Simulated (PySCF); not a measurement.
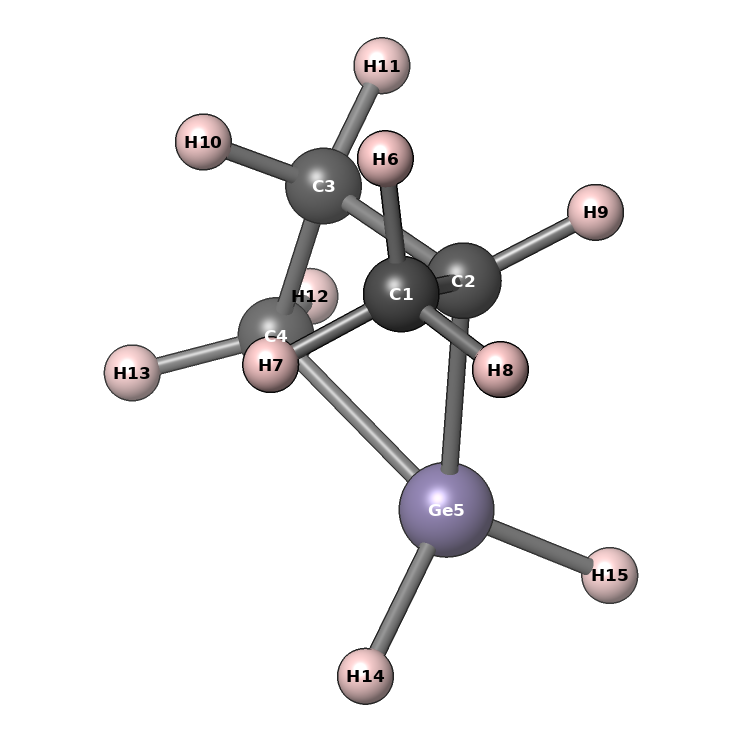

C2 lies behind C1. The molecule seen a little off the C1–C2 bond, C1 in front. Atoms fade into the background with distance from the viewer. The computed structure is the end point of a GFN2-xTB optimisation. No frequency run is at hand to confirm it as a minimum.

What is the torsion angle H6–C1–C2–Ge5? The sign is positive where the front bond must turn clockwise to cover the back bond.

−167°, antiperiplanar (anti). The bonds about C1–C2 are staggered.

Run time: the calculation behind this (15 atoms in its input) took 72 s of wall time on one thread of Intel Xeon at 2.7 GHz, with a peak memory of 1 GiB. The host was shared with other jobs.
